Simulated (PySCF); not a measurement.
**TcF₃⁺: relaxation and vibrations of the quartet**

Where does quartet TcF₃⁺ go from a trigonal planar start, is the end point a minimum, and what are its modes, charges and moments?

Method: PBE0, basis Tc def2-TZVP with ECP28, F def2-TZVP, scalar-relativistic core potentials, no spin–orbit coupling, density fitting; program: PySCF 2.14.0.

**1. The starting structure**

4 atoms, charge 1, spin multiplicity 4.

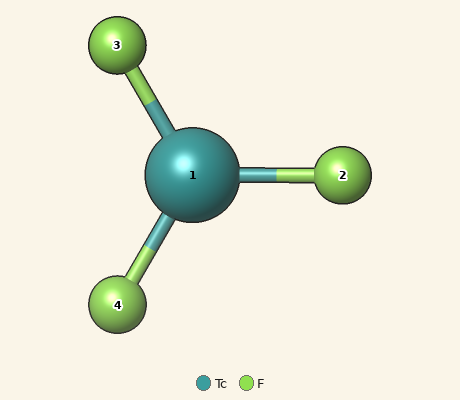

As it starts; technetium teal, fluorine green; atoms are numbered from 1 in the order of the file.

Coordinates in bohr (charge 1 multiplicity 4):
```
Tc    0.0000    0.0000    0.0000
F     3.5557    0.0000    0.0000
F    -1.7779    3.0793    0.0000
F    -1.7779   -3.0793    0.0000
```

**2. Finding the electronic state**

The steps below are one call of a driver around PySCF. For each, scf.py gives the equivalent set-up of the SCF; relaxations use the driver's own optimiser. After this first run the driver tries any further starts and a stability analysis.

The input, scf.py:

```python
from pyscf import gto, scf, dft
mol = gto.M(atom='''
Tc     0.000000     0.000000     0.000000
F      1.881600     0.000000     0.000000
F     -0.940800     1.629500     0.000000
F     -0.940800    -1.629500     0.000000''',
    basis={'Tc': 'def2-TZVP', 'F': 'def2-TZVP'},
    ecp={'Tc': 'def2-TZVP'},
    charge=1, spin=3)
mf = dft.UKS(mol, xc='PBE0')
mf.grids.atom_grid = (50, 194)
aux = {'Tc': 'def2-universal-JKFIT', 'F': 'def2-universal-JKFIT'}
mf = mf.density_fit(auxbasis=aux)
mf.conv_tol = 1e-08
mf.diis_space = 10
mf.max_cycle = 60
mf.init_guess = 'minao'
mf.verbose = 4
mf.kernel()
```

Command:

```bash
> OMP_NUM_THREADS=4 python axn.py task.json out
```

The program printed:

```text
init E= -372.836072965381
[... the frontier-level lines of each cycle are left out ...]
cycle= 1 E= -379.577116427973  delta_E= -6.74  |g|= 0.861  |ddm|= 2.78
cycle= 2 E= -373.732200614479  delta_E= 5.84  |g|= 3.96  |ddm|= 2.15
cycle= 3 E= -379.858105414886  delta_E= -6.13  |g|= 0.17  |ddm|= 1.82
cycle= 4 E= -379.863713279673  delta_E= -0.00561  |g|= 0.0774  |ddm|= 0.129
cycle= 5 E= -379.866309409519  delta_E= -0.0026  |g|= 0.0137  |ddm|= 0.05
cycle= 6 E= -379.866467501064  delta_E= -0.000158  |g|= 0.00376  |ddm|= 0.0135
cycle= 7 E= -379.86649654695  delta_E= -2.9e-05  |g|= 0.00304  |ddm|= 0.00713
cycle= 8 E= -379.866502237595  delta_E= -5.69e-06  |g|= 0.00369  |ddm|= 0.00437
cycle= 9 E= -379.866509164903  delta_E= -6.93e-06  |g|= 0.000519  |ddm|= 0.00355
cycle= 10 E= -379.866509307587  delta_E= -1.43e-07  |g|= 0.000194  |ddm|= 0.000568
cycle= 11 E= -379.866509325216  delta_E= -1.76e-08  |g|= 1.6e-05  |ddm|= 0.000147
cycle= 12 E= -379.866509325651  delta_E= -4.35e-10  |g|= 6.73e-06  |ddm|= 3.43e-05
Extra cycle  E= -379.86650932557  delta_E= 8.05e-11  |g|= 1.8e-05  |ddm|= 1.2e-05
converged SCF energy = -379.86650932557  <S^2> = 3.7734193  2S+1 = 4.0116925
```

This step, with its further starts and checks, took 29 s on 4 threads, shared host.

The starts that the driver tried:

| start | energy (Eh) |
| --- | --- |
| the minimal-basis guess | -379.866509 |
| a thermally smeared density | -379.866509 |
| a smeared PBE density | -379.866509 |

The test of internal stability and the other starts found no lower solution of this spin.

**3. Relaxing the quartet from the trigonal planar start**

The program finds D3h symmetry in the start, which this walk keeps. The walk stops when the largest gradient is under 0.0003 Eh/bohr and the energy has settled too.

scf.py: that of step 2 with these lines changed.

```diff
@@ -3,4 +3,4 @@
-Tc     0.000000     0.000000     0.000000
-F      1.881600     0.000000     0.000000
-F     -0.940800     1.629500     0.000000
-F     -0.940800    -1.629500     0.000000''',
+Tc    -0.000000    -0.000000    -0.000000
+F      1.881592     0.000007    -0.000000
+F     -0.940802     1.629503    -0.000000
+F     -0.940790    -1.629510     0.000000''',
@@ -17 +16,0 @@
-mf.init_guess = 'minao'
```

Energy and gradient, step by step:

| step | energy (Eh) | change (kJ/mol) | largest symmetric gradient (Eh/bohr) |
| --- | --- | --- | --- |
| 0 | -379.866509 | 0.00 | 0.07218 |
| 1 | -379.894254 | -72.84 | 0.00600 |
| 2 | -379.894353 | -73.10 | 0.00234 |
| 3 | -379.894372 | -73.15 | 0.00005 |

The walk took 22 s.

Geometry (Å) and forces (eV/Å) at some steps:

```
step 0
Tc   0.000   0.000   0.000  -0.006   0.000   0.000
F    1.882   0.000   0.000  -3.717   0.000   0.000
F   -0.941   1.629   0.000   1.862  -3.208   0.000
F   -0.941  -1.630   0.000   1.862   3.208   0.000
step 1
Tc   0.000   0.000   0.000  -0.019   0.000   0.000
F    1.753   0.000   0.000   0.307   0.000   0.000
F   -0.877   1.518   0.000  -0.144   0.274   0.000
F   -0.877  -1.518   0.000  -0.144  -0.274   0.000
step 2
Tc   0.000   0.000   0.000  -0.019   0.000   0.000
F    1.763   0.000   0.000  -0.122   0.000   0.000
F   -0.882   1.527   0.000   0.070  -0.098   0.000
F   -0.882  -1.527   0.000   0.070   0.098   0.000
step 3
Tc   0.000   0.000   0.000  -0.019   0.000   0.000
F    1.760   0.000   0.000  -0.004   0.000   0.000
F   -0.880   1.525   0.000   0.011   0.005   0.000
F   -0.880  -1.525   0.000   0.011  -0.005   0.000
```

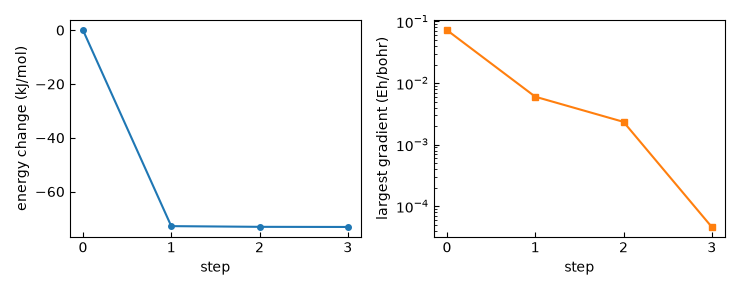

Energy and largest gradient along the walk.

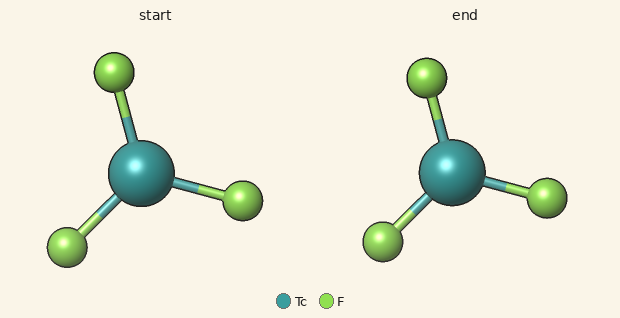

The geometry along the walk, at one scale.

End point (D3h, 3 steps, 73.2 kJ/mol gained): Tc–F 1.760 Å (×3); F–Tc–F 120.0° (×3).

**4. Is it a minimum? Harmonic modes**

On the finer grid the gradient is checked again; gradients at displacements of ±0.01 bohr then give force constants and infrared intensities.

scf.py: that of step 3 with these lines changed.

```diff
@@ -3,4 +3,4 @@
-Tc    -0.000000    -0.000000    -0.000000
-F      1.881592     0.000007    -0.000000
-F     -0.940802     1.629503    -0.000000
-F     -0.940790    -1.629510     0.000000''',
+Tc     0.000000    -0.000000     0.000000
+F      1.760426     0.000006    -0.000000
+F     -0.880218     1.524570    -0.000000
+F     -0.880207    -1.524576     0.000000''',
@@ -11 +11 @@
-mf.grids.atom_grid = (50, 194)
+mf.grids.atom_grid = (75, 302)
@@ -14 +13,0 @@
-mf.conv_tol = 1e-08
```

This SCF starts from the last density.

SCF at the final geometry:

```text
init E= -379.89458327645
[... the frontier-level lines of each cycle are left out ...]
cycle= 1 E= -379.894583275945  delta_E= 5.06e-10  |g|= 4.21e-05  |ddm|= 2.79e-05
cycle= 2 E= -379.894583272622  delta_E= 3.32e-09  |g|= 0.000108  |ddm|= 6.68e-05
cycle= 3 E= -379.89458327655  delta_E= -3.93e-09  |g|= 1.72e-06  |ddm|= 4.68e-05
cycle= 4 E= -379.894583276551  delta_E= -6.82e-13  |g|= 2.18e-07  |ddm|= 1.19e-06
Extra cycle  E= -379.894583276552  delta_E= -4.55e-13  |g|= 5.2e-07  |ddm|= 3.28e-07
converged SCF energy = -379.894583276552  <S^2> = 3.761079  2S+1 = 4.0055357
```

The whole step took 66 s.

Geometry: D3h; Tc–F 1.760 Å (×3); F–Tc–F 120.0° (×3).

Harmonic modes (main isotopes):

| symmetry | ω (cm⁻¹) | IR (km/mol) | μ (u) |
| --- | --- | --- | --- |
| a2'' | 140 | 24.5 | 26.96 |
| e' | 187 | 15.9 | 21.28 |
| a1' | 786 | 0.0 | 19.00 |
| e' | 826 | 343 | 23.40 |

Every mode is real; the point is a minimum.

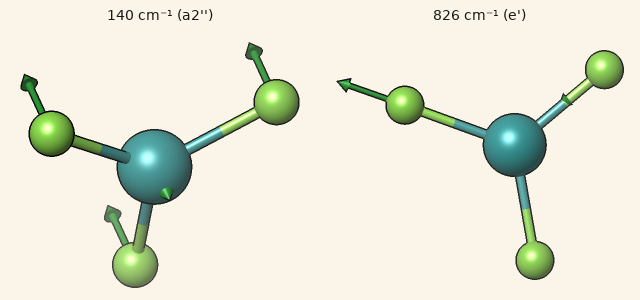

Displacements of 2 of the modes, as arrows (one member where a mode is degenerate).

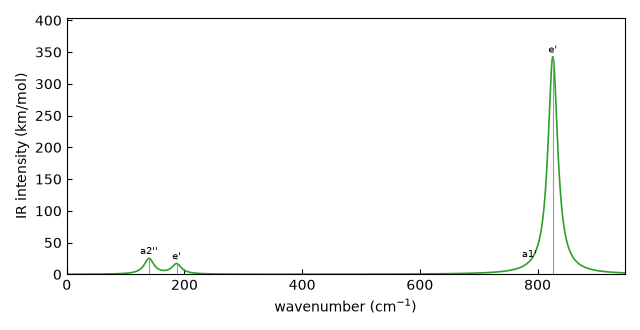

The harmonic infrared spectrum (widths in cm⁻¹). Lines are broadened to a width of 20 cm⁻¹ (Lorentzian).

Properties at this point:

| Property | Result |
| --- | --- |
| Dipole moment about the centre of mass | 0.00 D |
| Highest occupied level | -16.58 eV |
| Lowest empty level | -11.34 eV |
| Rotational constants | 0.1909, 0.1909, 0.09544 cm⁻¹ |
| Zero-point energy | 17.7 kJ/mol |
| Principal polarisabilities | 18.8, 32.4, 32.4 bohr³ |
| Principal traceless quadrupole moments about the centre of mass | -1.40, -1.40, 2.80 D Å |
| Entropy at 298.15 K and 1 bar (electronic part: spin only) | 308.9 J/(mol K) |
| Heat capacity Cp at 298.15 K | 64.7 J/(mol K) |
| Enthalpy at 298.15 K above 0 K | 15.30 kJ/mol |
| Rotational symmetry number | 6 |
| Spin squared ⟨S²⟩ | 3.761 |

Populations by atom (charges in e):

```csv
atom,Mulliken,Löwdin,polar tensor,spin (Mulliken),Mayer order to Tc1
Tc1,1.87,1.27,2.51,2.77,–
"F2,3,4",-0.29,-0.09,-0.50,0.08,1.05
```

Outer orbital energies (eV). α occupied: -21.85, -20.50, -20.02, -20.02, -19.86, -16.79, -16.58, -16.58; empty: -10.88, -10.88, -6.54, -5.74. β occupied: -22.26, -21.69, -20.42, -20.42, -20.01, -20.01, -19.88, -19.61; empty: -11.34, -11.19, -11.19, -9.76.

Mulliken populations on Tc1 (outside its core potential): s 2.24, p 6.15, d 4.69, f 0.05.

**5. Density, ELF, potential and orbitals**

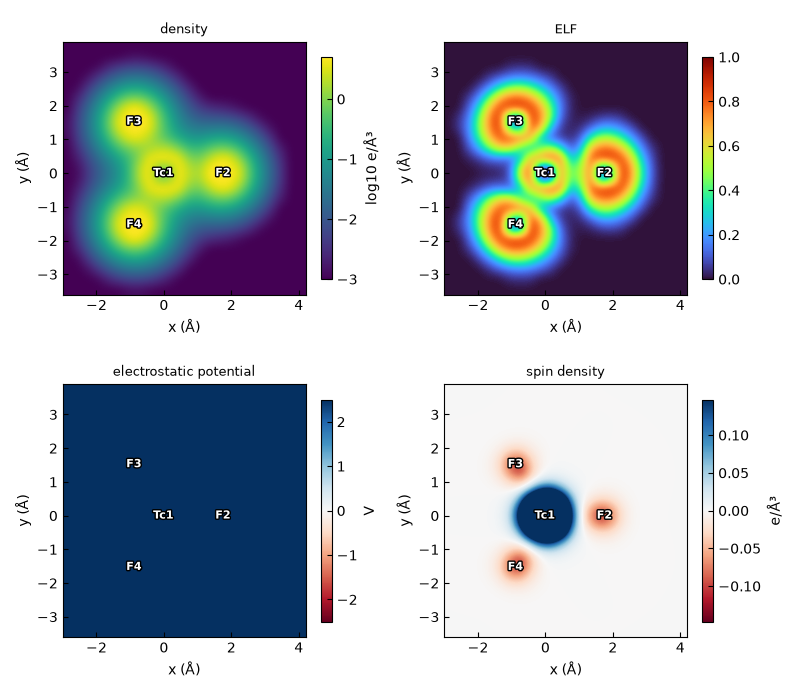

The plane holds Tc1 at (0.00, 0.00), F2 at (1.76, 0.00), F3 at (-0.88, 1.52), F4 at (-0.88, -1.52) Å. ELF is set to 0 where the density is under 0.005 e/Å³; an orbital's overall sign is arbitrary. The potential's colours end at ±2.5 V. Electrons inside core potentials are absent.

Values on the line from Tc1 (at 0) through F2 (at 1.760 Å):

| distance (Å) | density (e/Å³) | ELF | electrostatic potential (V) | spin density (e/Å³) |
| --- | --- | --- | --- | --- |
| 0.70 | 2.68 | 0.514 | 62.6 | 0.207 |
| 0.88 | 1.44 | 0.267 | 37.3 | 0.0616 |
| 1.06 | 1.68 | 0.54 | 29.5 | -0.00287 |
| 1.23 | 3.33 | 0.792 | 39.6 | -0.0444 |
| 1.41 | 7.29 | 0.696 | 95.5 | -0.0909 |
| 1.58 | 19.2 | 0.112 | 351 | -0.122 |
| 1.85 | 163 | 0.952 | 956 | -0.092 |
| 2.02 | 10.9 | 0.446 | 168 | -0.0661 |
| 2.20 | 4.69 | 0.843 | 51.2 | -0.0304 |
| 2.38 | 1.65 | 0.837 | 20 | -0.0114 |
| 2.55 | 0.556 | 0.742 | 10.3 | -0.00372 |
| 2.73 | 0.198 | 0.552 | 6.81 | -0.00121 |

Making the fields took 2.2 s.

**6. Summary of results**

| quantity | value |
| --- | --- |
| minimum | quartet, D3h |
| geometry | Tc–F 1.760 Å (×3); F–Tc–F 120.0° (×3) |
| wavenumbers (cm⁻¹) | 140 (a2''), 187 (e'), 786 (a1'), 826 (e') |
| dipole moment (centre of mass) | 0.00 D |
| highest occupied, lowest empty level (either spin) | -16.58, -11.34 eV |
| polar-tensor charge of Tc1 | +2.51 e |
| zero-point energy | 17.7 kJ/mol |
| entropy at 298.15 K | 308.9 J/(mol K) |
| ⟨S²⟩ | 3.761 |

The molecule stays D3h, as typed, and the end point is a minimum. In the infrared the band at 826 cm⁻¹ (e', stretch) leads. Most of the spin sits on Tc1 (Mulliken spin 2.77, against 3 for the whole molecule). Only this shape and spin were tried, so other structures or states may lie lower. One determinant may miss the lowest occupation of an open d or f shell.

The search up to here took 1.9 min on 4 threads, shared host.
